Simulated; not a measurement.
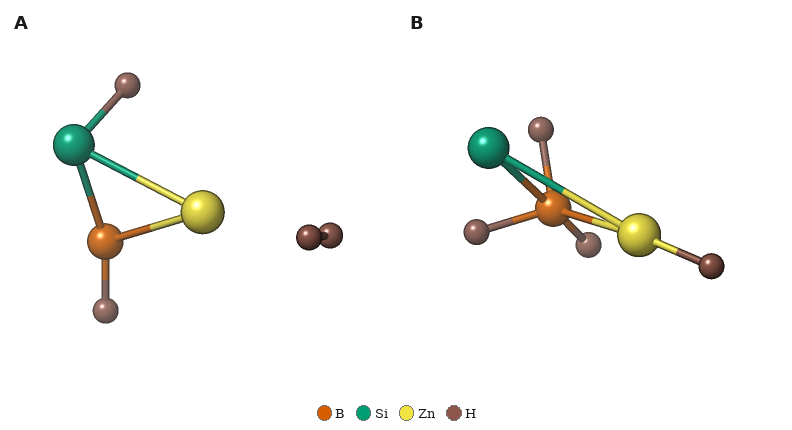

2 stationary structures of one formula. Charge +1, singlet. Geometries: PBE-D4/def2-SVP. Electronic energies: PBE-D4/def2-SVP, without zero-point energy. No frequency run is at hand to confirm each as a minimum. Each is one conformer, not always the lowest.

Rank them by energy, lowest first.

Answer. B is lowest (Cs); A lies 33.9 kcal/mol above it.

Of two timed runs behind this (inputs of 7 atoms), the shorter took 22 s of wall time and the longer 41 s, on 2 threads of Arm Neoverse V2. The hosts were shared with other jobs. The program was a development build.
